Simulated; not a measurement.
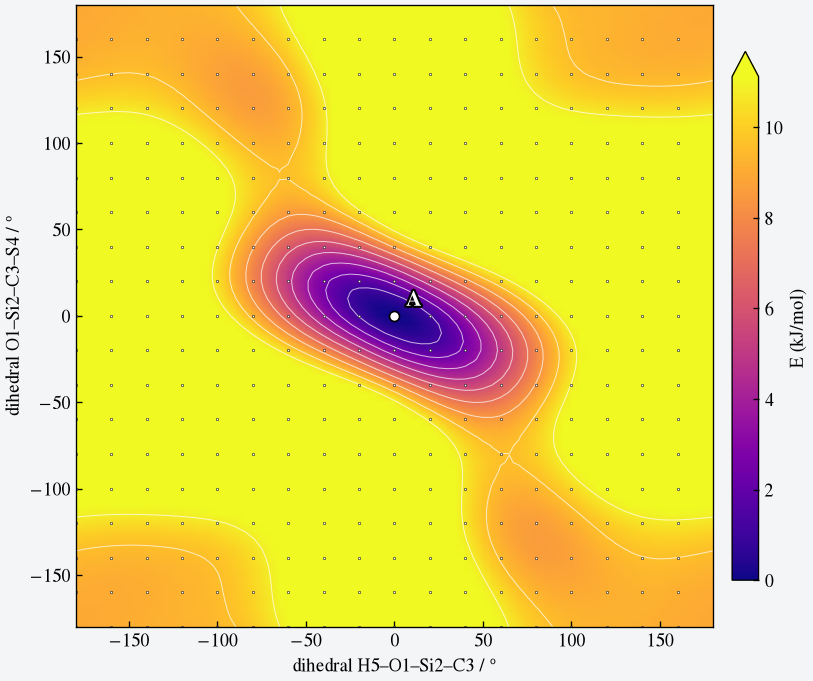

CH4OSSi, SMILES O[SiH2]C=S. First axis: dihedral H5–O1–Si2–C3. Second axis: dihedral O1–Si2–C3–S4. Nothing is relaxed (all other coordinates rigid). The scan uses an 18 × 18 grid. All energies are given in kJ/mol relative to the lowest grid point. Method: RHF/def2-TZVP.

In the figure: a smooth colour map with a few white contour lines, dots at the grid points, one colour for all values above the top of the scale, the well A. Between grid points the surface is interpolated.

Where is the minimum, and how stiff is the well along each coordinate? Take the well at A.

Answer. The interpolated minimum is at dihedral H5–O1–Si2–C3 ≈ 0°, dihedral O1–Si2–C3–S4 ≈ 0°. The curvatures there are about 0.21 eV/rad² and 0.56 eV/rad², with a cross term of about 0.2 eV/rad². Round the minimum the valley is strongly tilted: raising dihedral H5–O1–Si2–C3 shifts the best value of dihedral O1–Si2–C3–S4 downwards (coupling k₁₂/√(k₁₁k₂₂) about 0.6). (1 eV is 96.5 kJ/mol.)

Timing: the run behind this (8 atoms in its input) took 23 min on one thread of Arm Neoverse V2. Command: `dft run input.yaml --threads 1 --pin off --max-ram 2560MiB --backend cpu --events-out ev --progress --plain --runs-dir out`. The host was shared, and the program was a development build.
